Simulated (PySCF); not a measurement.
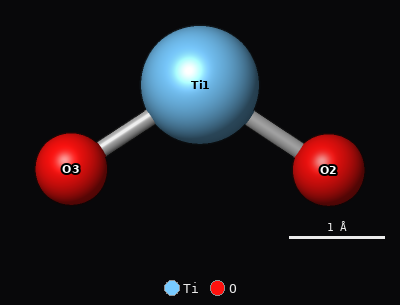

**Figure 1.** The structure as given in the input (ball-and-stick view, seen on its broad side; atoms are numbered from 1 in the order of the input). Sticks mark near contacts. Bond lengths as drawn: O–Ti 1.63 Å.

## Molecular dynamics, with input and output: TiO₂ (part 1 of 2)

The run: molecular dynamics of TiO₂, SMILES [O]=[Ti]=[O]. Method and program: B97-K/LANL2DZ, RKS, core potentials lanl2dz (PySCF 2.14.0).

The geometry comes from this level: GFN2-xTB. Figures and captions count atoms from 1; the log counts them from 0 in places.

### Input (run.py)
```python
import numpy
from pyscf import gto, dft
from pyscf import md

mol = gto.Mole()
mol.atom = '''
Ti
O 1 1.629684
O 1 1.629728 2 113.62734
'''
mol.verbose = 3
mol.basis = 'lanl2dz'
mol.ecp = {'Ti': 'lanl2dz'}
mol.charge = 0
mol.max_memory = 1860
mol.spin = 0
mol.build()

myscf = dft.RKS(mol)
myscf.xc = 'b97-k'
myscf.level_shift = 0.5
veloc = md.distributions.MaxwellBoltzmannVelocity(mol, T=300, rng=numpy.random.default_rng(301))
frames = []
dyn = md.integrators.NVTBerendson(myscf.nuc_grad_method().as_scanner(), dt=10.3, steps=15, veloc=veloc, T=300, taut=500, incore_anyway=True, frames=frames)
dyn.run()
print('time (au)  E_pot  E_kin  E_tot')
for f in frames:
    print('%8.1f %15.8f %12.8f %15.8f' % (f.time, f.epot, f.ekin, f.etot))
```

Run on 1 thread of Intel Xeon (Granite Rapids), 64 GiB of memory available, shared host.

Command:
```bash
OMP_NUM_THREADS=1 python run.py
```

### What the program printed
```
BOMD Time 0.00
converged SCF energy = -208.306184466493
--------------- RKS_Scanner gradients ---------------
         x                y                z
0 Ti     0.0196560262    -0.0000000000     0.0299833362
1 O    -0.0283975587    -0.0000000000    -0.0028211496
2 O     0.0088515622     0.0000000000    -0.0271040900
----------------------------------------------
----------- NVTBerendson final geometry -----------
         x                y                z
0 Ti     0.0000000000     0.0000000000     0.0000000000
1 O     3.0796564296     0.0000000000     0.0000000000
2 O    -1.2343172779     0.0000000000     2.8215699040
----------------------------------------------
------------ NVTBerendson final velocity -----------
         x                y                z
0 Ti     0.0000590441    -0.0002379815    -0.0002707785
1 O    -0.0001854857    -0.0000134877    -0.0003192748
2 O     0.0000939539    -0.0000863497    -0.0000121752
----------------------------------------------
Ekin =   0.0051470400341
Epot = -208.3061844664930
Etot = -208.3010374264589

BOMD Time 10.30

WARN: Mole.unit (angstrom) is changed to B

converged SCF energy = -208.306182276704
--------------- RKS_Scanner gradients ---------------
         x                y                z
0 Ti     0.0213245155     0.0000378735     0.0288610287
1 O    -0.0295908867    -0.0000230442    -0.0027937607
2 O     0.0083935330    -0.0000152240    -0.0260223639
----------------------------------------------
----------- NVTBerendson final geometry -----------
         x                y                z
0 Ti     0.0005832452    -0.0024469287    -0.0028205252
1 O     3.0778009267    -0.0001386806    -0.0032776559
2 O    -1.2333673464    -0.0008878491     2.8214940282
----------------------------------------------
------------ NVTBerendson final velocity -----------
         x                y                z
0 Ti     0.0000541139    -0.0002375704    -0.0002772369
1 O    -0.0001749193    -0.0000134601    -0.0003177256
2 O     0.0000907438    -0.0000861963    -0.0000027702
----------------------------------------------
Ekin =   0.0051269484568
Epot = -208.3061822767036
Etot = -208.3010553282467

BOMD Time 20.60
converged SCF energy = -208.306183531301
--------------- RKS_Scanner gradients ---------------
         x                y                z
0 Ti     0.0229255474     0.0000796814     0.0276588554
1 O    -0.0306960886    -0.0000497028    -0.0027583767
2 O     0.0079140300    -0.0000307778    -0.0248698528
----------------------------------------------
----------- NVTBerendson final geometry -----------
         x                y                z
0 Ti     0.0011137927    -0.0048897585    -0.0057061901
1 O     3.0760561784    -0.0002770399    -0.0065395418
2 O    -1.2324495562    -0.0017741224     2.8215128858
----------------------------------------------
------------ NVTBerendson final velocity -----------
         x                y                z
0 Ti     0.0000488091    -0.0002371773    -0.0002834196
1 O    -0.0001639712    -0.0000134242    -0.0003162007
2 O     0.0000877080    -0.0000860405     0.0000062236
----------------------------------------------
Ekin =   0.0051106800672
Epot = -208.3061835313011
Etot = -208.3010728512339

BOMD Time 30.90
converged SCF energy = -208.306188263086
--------------- RKS_Scanner gradients ---------------
         x                y                z
0 Ti     0.0244492803     0.0001209912     0.0263772248
1 O    -0.0317025004    -0.0000775141    -0.0027159442
2 O     0.0074121944    -0.0000446982    -0.0236459777
----------------------------------------------
----------- NVTBerendson final geometry -----------
         x                y                z
0 Ti     0.0015878649    -0.0073286648    -0.0086540487
1 O     3.0744259666    -0.0004149853    -0.0097859025
2 O    -1.2315620844    -0.0026587901     2.8216221265
----------------------------------------------
------------ NVTBerendson final velocity -----------
         x                y                z
0 Ti     0.0000431466    -0.0002368013    -0.0002893068
1 O    -0.0001526734    -0.0000133791    -0.0003147009
2 O     0.0000848531    -0.0000858822     0.0000147825
----------------------------------------------
Ekin =   0.0050981881569
Epot = -208.3061882630860
Etot = -208.3010900749291

BOMD Time 41.20
converged SCF energy = -208.306196475285
--------------- RKS_Scanner gradients ---------------
         x                y                z
0 Ti     0.0258879544     0.0001618128     0.0250220757
1 O    -0.0326049296    -0.0001064356    -0.0026665669
2 O     0.0068905704    -0.0000570459    -0.0223564809
----------------------------------------------
----------- NVTBerendson final geometry -----------
         x                y                z
0 Ti     0.0020018722    -0.0097638058    -0.0116609518
1 O     3.0729137238    -0.0005524194    -0.0130169869
2 O    -1.2307030368    -0.0035418232     2.8218171517
----------------------------------------------
------------ NVTBerendson final velocity -----------
         x                y                z
0 Ti     0.0000371456    -0.0002364405    -0.0002948797
1 O    -0.0001410607    -0.0000133243    -0.0003132265
2 O     0.0000821856    -0.0000857213     0.0000228833
----------------------------------------------
Ekin =   0.0050893969096
Epot = -208.3061964752847
Etot = -208.3011070783751

BOMD Time 51.50
converged SCF energy = -208.306208142116
--------------- RKS_Scanner gradients ---------------
         x                y                z
0 Ti     0.0272350961     0.0002017323     0.0235992026
1 O    -0.0333994795    -0.0001361774    -0.0026103505
2 O     0.0063517166    -0.0000677043    -0.0210069317
----------------------------------------------
----------- NVTBerendson final geometry -----------
         x                y                z
0 Ti     0.0023524324    -0.0121953231    -0.0147235612
1 O     3.0715225129    -0.0006892399    -0.0162330483
2 O    -1.2298704571    -0.0044231926     2.8220931341
----------------------------------------------
------------ NVTBerendson final velocity -----------
         x                y                z
0 Ti     0.0000308270    -0.0002360934    -0.0003001205
1 O    -0.0001291697    -0.0000132595    -0.0003117779
2 O     0.0000797111    -0.0000855579     0.0000305049
----------------------------------------------
Ekin =   0.0050842045783
Epot = -208.3062081421155
Etot = -208.3011239375373

BOMD Time 61.80
converged SCF energy = -208.306223207359
--------------- RKS_Scanner gradients ---------------
         x                y                z
0 Ti     0.0284842654     0.0002403635     0.0221144712
1 O    -0.0340821834    -0.0001664531    -0.0025474591
2 O     0.0057980843    -0.0000765810    -0.0196028855
----------------------------------------------
----------- NVTBerendson final geometry -----------
         x                y                z
0 Ti     0.0026363868    -0.0146233412    -0.0178383627
1 O     3.0702550112    -0.0008253408    -0.0194343441
2 O    -1.2290623355    -0.0053028702     2.8224450366
----------------------------------------------
------------ NVTBerendson final velocity -----------
         x                y                z
0 Ti     0.0000242132    -0.0002357582    -0.0003050128
1 O    -0.0001170385    -0.0000131843    -0.0003103555
2 O     0.0000774343    -0.0000853921     0.0000376278
----------------------------------------------
Ekin =   0.0050824812850
Epot = -208.3062232073591
Etot = -208.3011407260742

BOMD Time 72.10
converged SCF energy = -208.306241582845
--------------- RKS_Scanner gradients ---------------
         x                y                z
0 Ti     0.0296295092     0.0002773299     0.0205738376
1 O    -0.0346495639    -0.0001969695    -0.0024780665
2 O     0.0052321204    -0.0000835992    -0.0181499526
----------------------------------------------
----------- NVTBerendson final geometry -----------
         x                y                z
0 Ti     0.0028508168    -0.0170479664    -0.0210016801
1 O     3.0691134942    -0.0009606138    -0.0226211367
2 O    -1.2282766166    -0.0061808290     2.8228676313
----------------------------------------------
------------ NVTBerendson final velocity -----------
         x                y                z
0 Ti     0.0000173284    -0.0002354332    -0.0003095416
1 O    -0.0001047067    -0.0000130985    -0.0003089596
2 O     0.0000753592    -0.0000852240     0.0000442344
----------------------------------------------
Ekin =   0.0050840684599
Epot = -208.3062415828454
Etot = -208.3011575143855

BOMD Time 82.40
converged SCF energy = -208.306263147048
--------------- RKS_Scanner gradients ---------------
         x                y                z
0 Ti     0.0306654219     0.0003122671     0.0189833221
1 O    -0.0350986861    -0.0002274292    -0.0024023538
2 O     0.0046562584    -0.0000886980    -0.0166537753
----------------------------------------------
----------- NVTBerendson final geometry -----------
         x                y                z
0 Ti     0.0029930592    -0.0194692875    -0.0242096902
1 O     3.0680998214    -0.0010949488    -0.0257936934
2 O    -1.2275112082    -0.0070570439     2.8233555188
----------------------------------------------
------------ NVTBerendson final velocity -----------
         x                y                z
0 Ti     0.0000101979    -0.0002351165    -0.0003136933
1 O    -0.0000922153    -0.0000130021    -0.0003075909
2 O     0.0000734891    -0.0000850537     0.0000503093
----------------------------------------------
Ekin =   0.0050887779487
Epot = -208.3062631470476
Etot = -208.3011743690989

BOMD Time 92.70
converged SCF energy = -208.306287743907
```

The PySCF run behind this (3 atoms in its input) took 28 s of wall time on one thread of Intel Xeon 6975P-C (Granite Rapids). The machine was shared with other jobs, which can slow a run.
